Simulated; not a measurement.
# Molecular dynamics of AlPH6 (part 1 of 3)

System: AlPH6.
Method: RKS r2SCAN/def2-SVPD.

It belongs to a series of runs on one base structure; here: dynamics from the highest image of the converged band.

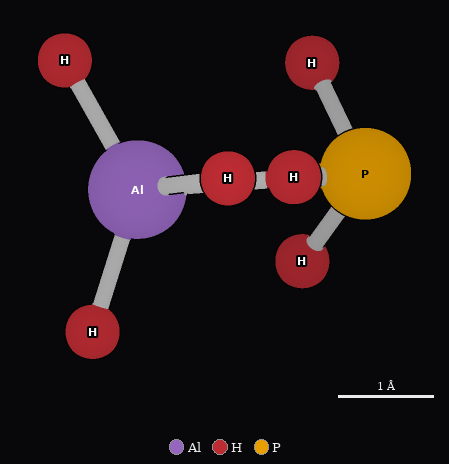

*The starting structure (ball-and-stick view, seen at a tilt). Sticks mark near contacts.*

Input file:
```yaml
crystal:
  periodic: [false, false, false]
  atoms:
    - { symbol: Al, position_ang: [0.043938, -0.307834, 0.024722] }
    - { symbol: H, position_ang: [-0.058709, 0.159771, 1.66134] }
    - { symbol: H, position_ang: [1.476514, 0.036071, -0.540417] }
    - { symbol: H, position_ang: [-1.388155, -0.167968, -0.62427] }
    - { symbol: P, position_ang: [0.131046, -2.672282, 1.186867] }
    - { symbol: H, position_ang: [-0.640777, -2.933805, 0.014351] }
    - { symbol: H, position_ang: [1.394847, -2.73649, 0.527901] }
    - { symbol: H, position_ang: [-0.011003, -0.955365, 1.635505] }
basis:
  gaussian: { orbitals: def2-SVPD }
hamiltonian:
  xc: r2scan
md:
  timestep: 0.5
  n_steps: 200
  ensemble: nve
  temperature: 100.0
  initial_velocities: maxwell_boltzmann
  seed: 4671
```

Run on 4 threads of Arm Neoverse V2, 24 GiB of memory available, shared host.

Run as:
```bash
dft run input.yaml --threads 4 --pin off --max-ram 5120MiB --backend cpu --events-out ev --progress --plain --runs-dir out
```

What the program printed:
```
Engine: dft, aarch64-unknown-linux-gnu
Functional definition: r2SCAN
  parameter k0 = 0.174
  parameter k1 = 0.065
  parameter a1 = 4.9479
  exchange = r2scan_x(k0 = k0, k1 = k1, a1 = a1)
  correlation = r2scan_c
846 factors; their error is unknown
mean field evaluation 1: about -15974.3910 eV, gradient 1.3e1 eV
mean field evaluation 2: about -15974.9303 eV, gradient 5.9e0 eV
mean field evaluation 4: about -15975.0651 eV, gradient 3.4e-1 eV
mean field evaluation 8: about -15975.0239 eV, gradient 9.9e-3 eV
mean field -15975.02394688 eV, -587.0713017876 hartree, gradient 6.6e-6 eV, S^2 0.000000; 0 other end points of the search recorded, 0 dependent functions left out
the calculation of the forces begins
reference -15975.02396294 eV, -587.0713023780 hartree; 17, 17 occupied and 79, 79 virtual orbitals, 846 factors
md step     0: t =     0.00 fs  T =   100.0 K  F+E_penalty+E_count = -15975.02394688 eV  E_kin = 0.077556 eV  conserved = -15974.94639088 eV  (26 SCF iters)
these checks for a lower state are left out or cut short: starts, cluster_reference, orbital_swaps, neighbouring_geometries, increment
846 factors; their error is unknown
mean field evaluation 16: about -15975.0638 eV, gradient 1.0e0 eV
mean field -15975.02281301 eV, -587.0712601189 hartree, gradient 1.7e-5 eV, S^2 0.000000; 0 other end points of the search recorded, 0 dependent functions left out
the calculation of the forces begins
reference -15975.02282905 eV, -587.0712607083 hartree; 17, 17 occupied and 79, 79 virtual orbitals, 846 factors
md step     1: t =     0.50 fs  T =    98.5 K  F+E_penalty+E_count = -15975.02281301 eV  E_kin = 0.076430 eV  conserved = -15974.94638316 eV  (30 SCF iters)
[... from here on the SCF iterations and repeated set-up lines of each step are left out, up to the last step ...]
md step     2: t =     1.00 fs  T =    94.6 K  F+E_penalty+E_count = -15975.01971099 eV  E_kin = 0.073351 eV  conserved = -15974.94636035 eV  (29 SCF iters)
md step     3: t =     1.50 fs  T =    88.6 K  F+E_penalty+E_count = -15975.01500254 eV  E_kin = 0.068677 eV  conserved = -15974.94632594 eV  (30 SCF iters)
md step     4: t =     2.00 fs  T =    81.2 K  F+E_penalty+E_count = -15975.00923263 eV  E_kin = 0.062947 eV  conserved = -15974.94628530 eV  (30 SCF iters)
md step     5: t =     2.50 fs  T =    73.2 K  F+E_penalty+E_count = -15975.00304451 eV  E_kin = 0.056799 eV  conserved = -15974.94624503 eV  (30 SCF iters)
md step     6: t =     3.00 fs  T =    65.6 K  F+E_penalty+E_count = -15974.99707747 eV  E_kin = 0.050866 eV  conserved = -15974.94621102 eV  (30 SCF iters)
md step     7: t =     3.50 fs  T =    58.9 K  F+E_penalty+E_count = -15974.99186967 eV  E_kin = 0.045681 eV  conserved = -15974.94618826 eV  (29 SCF iters)
md step     8: t =     4.00 fs  T =    53.6 K  F+E_penalty+E_count = -15974.98778167 eV  E_kin = 0.041602 eV  conserved = -15974.94617924 eV  (30 SCF iters)
md step     9: t =     4.50 fs  T =    50.0 K  F+E_penalty+E_count = -15974.98495751 eV  E_kin = 0.038774 eV  conserved = -15974.94618367 eV  (29 SCF iters)
md step    10: t =     5.00 fs  T =    47.9 K  F+E_penalty+E_count = -15974.98332895 eV  E_kin = 0.037130 eV  conserved = -15974.94619877 eV  (30 SCF iters)
md step    11: t =     5.50 fs  T =    47.0 K  F+E_penalty+E_count = -15974.98265900 eV  E_kin = 0.036439 eV  conserved = -15974.94621998 eV  (31 SCF iters)
md step    12: t =     6.00 fs  T =    46.9 K  F+E_penalty+E_count = -15974.98261303 eV  E_kin = 0.036371 eV  conserved = -15974.94624189 eV  (30 SCF iters)
md step    13: t =     6.50 fs  T =    47.2 K  F+E_penalty+E_count = -15974.98284180 eV  E_kin = 0.036582 eV  conserved = -15974.94626009 eV  (30 SCF iters)
md step    14: t =     7.00 fs  T =    47.4 K  F+E_penalty+E_count = -15974.98305633 eV  E_kin = 0.036785 eV  conserved = -15974.94627085 eV  (31 SCF iters)
md step    15: t =     7.50 fs  T =    47.5 K  F+E_penalty+E_count = -15974.98308469 eV  E_kin = 0.036812 eV  conserved = -15974.94627255 eV  (30 SCF iters)
md step    16: t =     8.00 fs  T =    47.2 K  F+E_penalty+E_count = -15974.98289858 eV  E_kin = 0.036633 eV  conserved = -15974.94626540 eV  (29 SCF iters)
md step    17: t =     8.50 fs  T =    46.9 K  F+E_penalty+E_count = -15974.98260914 eV  E_kin = 0.036358 eV  conserved = -15974.94625153 eV  (27 SCF iters)
md step    18: t =     9.00 fs  T =    46.7 K  F+E_penalty+E_count = -15974.98243424 eV  E_kin = 0.036200 eV  conserved = -15974.94623425 eV  (30 SCF iters)
md step    19: t =     9.50 fs  T =    47.0 K  F+E_penalty+E_count = -15974.98264648 eV  E_kin = 0.036429 eV  conserved = -15974.94621738 eV  (29 SCF iters)
md step    20: t =    10.00 fs  T =    48.1 K  F+E_penalty+E_count = -15974.98351318 eV  E_kin = 0.037309 eV  conserved = -15974.94620442 eV  (28 SCF iters)
md step    21: t =    10.50 fs  T =    50.3 K  F+E_penalty+E_count = -15974.98524106 eV  E_kin = 0.039043 eV  conserved = -15974.94619787 eV  (28 SCF iters)
md step    22: t =    11.00 fs  T =    53.8 K  F+E_penalty+E_count = -15974.98793702 eV  E_kin = 0.041738 eV  conserved = -15974.94619874 eV  (29 SCF iters)
md step    23: t =    11.50 fs  T =    58.5 K  F+E_penalty+E_count = -15974.99159224 eV  E_kin = 0.045386 eV  conserved = -15974.94620643 eV  (28 SCF iters)
md step    24: t =    12.00 fs  T =    64.3 K  F+E_penalty+E_count = -15974.99609171 eV  E_kin = 0.049873 eV  conserved = -15974.94621899 eV  (29 SCF iters)
md step    25: t =    12.50 fs  T =    70.9 K  F+E_penalty+E_count = -15975.00124542 eV  E_kin = 0.055012 eV  conserved = -15974.94623361 eV  (29 SCF iters)
md step    26: t =    13.00 fs  T =    78.1 K  F+E_penalty+E_count = -15975.00683330 eV  E_kin = 0.060586 eV  conserved = -15974.94624729 eV  (29 SCF iters)
md step    27: t =    13.50 fs  T =    85.6 K  F+E_penalty+E_count = -15975.01265349 eV  E_kin = 0.066396 eV  conserved = -15974.94625747 eV  (28 SCF iters)
md step    28: t =    14.00 fs  T =    93.2 K  F+E_penalty+E_count = -15975.01856388 eV  E_kin = 0.072301 eV  conserved = -15974.94626246 eV  (29 SCF iters)
md step    29: t =    14.50 fs  T =   100.9 K  F+E_penalty+E_count = -15975.02450934 eV  E_kin = 0.078247 eV  conserved = -15974.94626194 eV  (28 SCF iters)
md step    30: t =    15.00 fs  T =   108.7 K  F+E_penalty+E_count = -15975.03052955 eV  E_kin = 0.084273 eV  conserved = -15974.94625645 eV  (29 SCF iters)
md step    31: t =    15.50 fs  T =   116.7 K  F+E_penalty+E_count = -15975.03674990 eV  E_kin = 0.090502 eV  conserved = -15974.94624771 eV  (27 SCF iters)
md step    32: t =    16.00 fs  T =   125.2 K  F+E_penalty+E_count = -15975.04335794 eV  E_kin = 0.097121 eV  conserved = -15974.94623710 eV  (28 SCF iters)
md step    33: t =    16.50 fs  T =   134.6 K  F+E_penalty+E_count = -15975.05057836 eV  E_kin = 0.104352 eV  conserved = -15974.94622611 eV  (27 SCF iters)
md step    34: t =    17.00 fs  T =   145.0 K  F+E_penalty+E_count = -15975.05865262 eV  E_kin = 0.112438 eV  conserved = -15974.94621469 eV  (27 SCF iters)
md step    35: t =    17.50 fs  T =   156.8 K  F+E_penalty+E_count = -15975.06783511 eV  E_kin = 0.121633 eV  conserved = -15974.94620174 eV  (28 SCF iters)
md step    36: t =    18.00 fs  T =   170.5 K  F+E_penalty+E_count = -15975.07840446 eV  E_kin = 0.132219 eV  conserved = -15974.94618594 eV  (28 SCF iters)
md step    37: t =    18.50 fs  T =   186.3 K  F+E_penalty+E_count = -15975.09067936 eV  E_kin = 0.144513 eV  conserved = -15974.94616676 eV  (27 SCF iters)
md step    38: t =    19.00 fs  T =   204.9 K  F+E_penalty+E_count = -15975.10501982 eV  E_kin = 0.158874 eV  conserved = -15974.94614628 eV  (28 SCF iters)
md step    39: t =    19.50 fs  T =   226.5 K  F+E_penalty+E_count = -15975.12179189 eV  E_kin = 0.175663 eV  conserved = -15974.94612886 eV  (28 SCF iters)
md step    40: t =    20.00 fs  T =   251.7 K  F+E_penalty+E_count = -15975.14129432 eV  E_kin = 0.195174 eV  conserved = -15974.94612079 eV  (28 SCF iters)
md step    41: t =    20.50 fs  T =   280.5 K  F+E_penalty+E_count = -15975.16366533 eV  E_kin = 0.217538 eV  conserved = -15974.94612691 eV  (29 SCF iters)
md step    42: t =    21.00 fs  T =   312.9 K  F+E_penalty+E_count = -15975.18881637 eV  E_kin = 0.242669 eV  conserved = -15974.94614716 eV  (29 SCF iters)
md step    43: t =    21.50 fs  T =   348.5 K  F+E_penalty+E_count = -15975.21643762 eV  E_kin = 0.270261 eV  conserved = -15974.94617614 eV  (30 SCF iters)
md step    44: t =    22.00 fs  T =   386.7 K  F+E_penalty+E_count = -15975.24608693 eV  E_kin = 0.299882 eV  conserved = -15974.94620446 eV  (29 SCF iters)
md step    45: t =    22.50 fs  T =   426.9 K  F+E_penalty+E_count = -15975.27733447 eV  E_kin = 0.331111 eV  conserved = -15974.94622361 eV  (29 SCF iters)
md step    46: t =    23.00 fs  T =   468.9 K  F+E_penalty+E_count = -15975.30989656 eV  E_kin = 0.363667 eV  conserved = -15974.94622931 eV  (30 SCF iters)
md step    47: t =    23.50 fs  T =   512.5 K  F+E_penalty+E_count = -15975.34370048 eV  E_kin = 0.397476 eV  conserved = -15974.94622452 eV  (29 SCF iters)
md step    48: t =    24.00 fs  T =   557.8 K  F+E_penalty+E_count = -15975.37884569 eV  E_kin = 0.432628 eV  conserved = -15974.94621742 eV  (28 SCF iters)
md step    49: t =    24.50 fs  T =   605.1 K  F+E_penalty+E_count = -15975.41547427 eV  E_kin = 0.469254 eV  conserved = -15974.94622030 eV  (29 SCF iters)
md step    50: t =    25.00 fs  T =   654.2 K  F+E_penalty+E_count = -15975.45358134 eV  E_kin = 0.507336 eV  conserved = -15974.94624556 eV  (27 SCF iters)
md step    51: t =    25.50 fs  T =   704.7 K  F+E_penalty+E_count = -15975.49282703 eV  E_kin = 0.546526 eV  conserved = -15974.94630095 eV  (28 SCF iters)
md step    52: t =    26.00 fs  T =   755.6 K  F+E_penalty+E_count = -15975.53242164 eV  E_kin = 0.586036 eV  conserved = -15974.94638541 eV  (28 SCF iters)
md step    53: t =    26.50 fs  T =   805.4 K  F+E_penalty+E_count = -15975.57115375 eV  E_kin = 0.624669 eV  conserved = -15974.94648479 eV  (28 SCF iters)
md step    54: t =    27.00 fs  T =   852.3 K  F+E_penalty+E_count = -15975.60761913 eV  E_kin = 0.661048 eV  conserved = -15974.94657119 eV  (28 SCF iters)
md step    55: t =    27.50 fs  T =   894.9 K  F+E_penalty+E_count = -15975.64064660 eV  E_kin = 0.694034 eV  conserved = -15974.94661216 eV  (28 SCF iters)
md step    56: t =    28.00 fs  T =   932.5 K  F+E_penalty+E_count = -15975.66977882 eV  E_kin = 0.723191 eV  conserved = -15974.94658821 eV  (27 SCF iters)
md step    57: t =    28.50 fs  T =   965.8 K  F+E_penalty+E_count = -15975.69552693 eV  E_kin = 0.749013 eV  conserved = -15974.94651432 eV  (28 SCF iters)
md step    58: t =    29.00 fs  T =   996.3 K  F+E_penalty+E_count = -15975.71910582 eV  E_kin = 0.772664 eV  conserved = -15974.94644154 eV  (27 SCF iters)
md step    59: t =    29.50 fs  T =  1025.4 K  F+E_penalty+E_count = -15975.74165338 eV  E_kin = 0.795228 eV  conserved = -15974.94642560 eV  (27 SCF iters)
md step    60: t =    30.00 fs  T =  1053.3 K  F+E_penalty+E_count = -15975.76340682 eV  E_kin = 0.816924 eV  conserved = -15974.94648322 eV  (28 SCF iters)
md step    61: t =    30.50 fs  T =  1079.1 K  F+E_penalty+E_count = -15975.78347228 eV  E_kin = 0.836895 eV  conserved = -15974.94657691 eV  (28 SCF iters)
md step    62: t =    31.00 fs  T =  1100.8 K  F+E_penalty+E_count = -15975.80039523 eV  E_kin = 0.853750 eV  conserved = -15974.94664563 eV  (28 SCF iters)
md step    63: t =    31.50 fs  T =  1117.2 K  F+E_penalty+E_count = -15975.81308594 eV  E_kin = 0.866436 eV  conserved = -15974.94665005 eV  (28 SCF iters)
md step    64: t =    32.00 fs  T =  1128.0 K  F+E_penalty+E_count = -15975.82142833 eV  E_kin = 0.874834 eV  conserved = -15974.94659451 eV  (28 SCF iters)
md step    65: t =    32.50 fs  T =  1134.3 K  F+E_penalty+E_count = -15975.82623481 eV  E_kin = 0.879719 eV  conserved = -15974.94651561 eV  (28 SCF iters)
md step    66: t =    33.00 fs  T =  1137.5 K  F+E_penalty+E_count = -15975.82869261 eV  E_kin = 0.882235 eV  conserved = -15974.94645766 eV  (28 SCF iters)
md step    67: t =    33.50 fs  T =  1138.8 K  F+E_penalty+E_count = -15975.82967426 eV  E_kin = 0.883223 eV  conserved = -15974.94645125 eV  (27 SCF iters)
md step    68: t =    34.00 fs  T =  1138.2 K  F+E_penalty+E_count = -15975.82925640 eV  E_kin = 0.882757 eV  conserved = -15974.94649989 eV  (27 SCF iters)
md step    69: t =    34.50 fs  T =  1134.8 K  F+E_penalty+E_count = -15975.82665813 eV  E_kin = 0.880080 eV  conserved = -15974.94657810 eV  (27 SCF iters)
md step    70: t =    35.00 fs  T =  1126.9 K  F+E_penalty+E_count = -15975.82064127 eV  E_kin = 0.874002 eV  conserved = -15974.94663933 eV  (27 SCF iters)
md step    71: t =    35.50 fs  T =  1113.5 K  F+E_penalty+E_count = -15975.81025248 eV  E_kin = 0.863621 eV  conserved = -15974.94663161 eV  (27 SCF iters)
md step    72: t =    36.00 fs  T =  1094.8 K  F+E_penalty+E_count = -15975.79561202 eV  E_kin = 0.849081 eV  conserved = -15974.94653142 eV  (27 SCF iters)
md step    73: t =    36.50 fs  T =  1072.6 K  F+E_penalty+E_count = -15975.77824199 eV  E_kin = 0.831869 eV  conserved = -15974.94637287 eV  (27 SCF iters)
md step    74: t =    37.00 fs  T =  1049.9 K  F+E_penalty+E_count = -15975.76052132 eV  E_kin = 0.814281 eV  conserved = -15974.94623997 eV  (27 SCF iters)
md step    75: t =    37.50 fs  T =  1029.2 K  F+E_penalty+E_count = -15975.74443498 eV  E_kin = 0.798230 eV  conserved = -15974.94620482 eV  (27 SCF iters)
md step    76: t =    38.00 fs  T =  1011.2 K  F+E_penalty+E_count = -15975.73050569 eV  E_kin = 0.784236 eV  conserved = -15974.94626967 eV  (28 SCF iters)
md step    77: t =    38.50 fs  T =   994.6 K  F+E_penalty+E_count = -15975.71777322 eV  E_kin = 0.771409 eV  conserved = -15974.94636463 eV  (27 SCF iters)
md step    78: t =    39.00 fs  T =   977.9 K  F+E_penalty+E_count = -15975.70482855 eV  E_kin = 0.758418 eV  conserved = -15974.94641040 eV  (27 SCF iters)
md step    79: t =    39.50 fs  T =   960.1 K  F+E_penalty+E_count = -15975.69100589 eV  E_kin = 0.744630 eV  conserved = -15974.94637572 eV  (27 SCF iters)
md step    80: t =    40.00 fs  T =   942.0 K  F+E_penalty+E_count = -15975.67686579 eV  E_kin = 0.730579 eV  conserved = -15974.94628669 eV  (27 SCF iters)
md step    81: t =    40.50 fs  T =   925.3 K  F+E_penalty+E_count = -15975.66380498 eV  E_kin = 0.717606 eV  conserved = -15974.94619936 eV  (27 SCF iters)
md step    82: t =    41.00 fs  T =   911.7 K  F+E_penalty+E_count = -15975.65320623 eV  E_kin = 0.707047 eV  conserved = -15974.94615954 eV  (27 SCF iters)
md step    83: t =    41.50 fs  T =   901.9 K  F+E_penalty+E_count = -15975.64569499 eV  E_kin = 0.699507 eV  conserved = -15974.94618812 eV  (27 SCF iters)
md step    84: t =    42.00 fs  T =   895.5 K  F+E_penalty+E_count = -15975.64080263 eV  E_kin = 0.694529 eV  conserved = -15974.94627326 eV  (28 SCF iters)
md step    85: t =    42.50 fs  T =   890.7 K  F+E_penalty+E_count = -15975.63717006 eV  E_kin = 0.690802 eV  conserved = -15974.94636821 eV  (28 SCF iters)
md step    86: t =    43.00 fs  T =   885.6 K  F+E_penalty+E_count = -15975.63326825 eV  E_kin = 0.686853 eV  conserved = -15974.94641522 eV  (28 SCF iters)
md step    87: t =    43.50 fs  T =   879.3 K  F+E_penalty+E_count = -15975.62830680 eV  E_kin = 0.681933 eV  conserved = -15974.94637349 eV  (28 SCF iters)
md step    88: t =    44.00 fs  T =   872.4 K  F+E_penalty+E_count = -15975.62285408 eV  E_kin = 0.676600 eV  conserved = -15974.94625395 eV  (28 SCF iters)
md step    89: t =    44.50 fs  T =   867.1 K  F+E_penalty+E_count = -15975.61863723 eV  E_kin = 0.672503 eV  conserved = -15974.94613411 eV  (28 SCF iters)
md step    90: t =    45.00 fs  T =   865.6 K  F+E_penalty+E_count = -15975.61740773 eV  E_kin = 0.671307 eV  conserved = -15974.94610108 eV  (28 SCF iters)
md step    91: t =    45.50 fs  T =   868.3 K  F+E_penalty+E_count = -15975.61963108 eV  E_kin = 0.673443 eV  conserved = -15974.94618761 eV  (28 SCF iters)
md step    92: t =    46.00 fs  T =   873.8 K  F+E_penalty+E_count = -15975.62403676 eV  E_kin = 0.677701 eV  conserved = -15974.94633575 eV  (28 SCF iters)
md step    93: t =    46.50 fs  T =   879.4 K  F+E_penalty+E_count = -15975.62846048 eV  E_kin = 0.682009 eV  conserved = -15974.94645121 eV  (28 SCF iters)
md step    94: t =    47.00 fs  T =   882.9 K  F+E_penalty+E_count = -15975.63124059 eV  E_kin = 0.684765 eV  conserved = -15974.94647555 eV  (28 SCF iters)
md step    95: t =    47.50 fs  T =   884.1 K  F+E_penalty+E_count = -15975.63208139 eV  E_kin = 0.685661 eV  conserved = -15974.94642072 eV  (28 SCF iters)
md step    96: t =    48.00 fs  T =   884.0 K  F+E_penalty+E_count = -15975.63190359 eV  E_kin = 0.685565 eV  conserved = -15974.94633901 eV  (28 SCF iters)
md step    97: t =    48.50 fs  T =   884.2 K  F+E_penalty+E_count = -15975.63204073 eV  E_kin = 0.685755 eV  conserved = -15974.94628570 eV  (25 SCF iters)
md step    98: t =    49.00 fs  T =   885.9 K  F+E_penalty+E_count = -15975.63336294 eV  E_kin = 0.687071 eV  conserved = -15974.94629225 eV  (28 SCF iters)
md step    99: t =    49.50 fs  T =   888.9 K  F+E_penalty+E_count = -15975.63575288 eV  E_kin = 0.689392 eV  conserved = -15974.94636118 eV  (29 SCF iters)
md step   100: t =    50.00 fs  T =   891.8 K  F+E_penalty+E_count = -15975.63809290 eV  E_kin = 0.691635 eV  conserved = -15974.94645750 eV  (29 SCF iters)
md step   101: t =    50.50 fs  T =   892.6 K  F+E_penalty+E_count = -15975.63882011 eV  E_kin = 0.692297 eV  conserved = -15974.94652329 eV  (29 SCF iters)
md step   102: t =    51.00 fs  T =   890.1 K  F+E_penalty+E_count = -15975.63683030 eV  E_kin = 0.690322 eV  conserved = -15974.94650801 eV  (28 SCF iters)
md step   103: t =    51.50 fs  T =   884.3 K  F+E_penalty+E_count = -15975.63224942 eV  E_kin = 0.685842 eV  conserved = -15974.94640745 eV  (29 SCF iters)
md step   104: t =    52.00 fs  T =   877.0 K  F+E_penalty+E_count = -15975.62648654 eV  E_kin = 0.680203 eV  conserved = -15974.94628334 eV  (29 SCF iters)
md step   105: t =    52.50 fs  T =   870.4 K  F+E_penalty+E_count = -15975.62131282 eV  E_kin = 0.675085 eV  conserved = -15974.94622790 eV  (28 SCF iters)
md step   106: t =    53.00 fs  T =   865.5 K  F+E_penalty+E_count = -15975.61750085 eV  E_kin = 0.671211 eV  conserved = -15974.94629008 eV  (28 SCF iters)
md step   107: t =    53.50 fs  T =   860.9 K  F+E_penalty+E_count = -15975.61412475 eV  E_kin = 0.667699 eV  conserved = -15974.94642602 eV  (29 SCF iters)
```

Run time: the r2SCAN/def2-SVPD dynamics run behind this (8 atoms in its input) needed 3.2 min (wall time) on 4 threads of Arm Neoverse V2. The machine was shared, and the program was a development build.
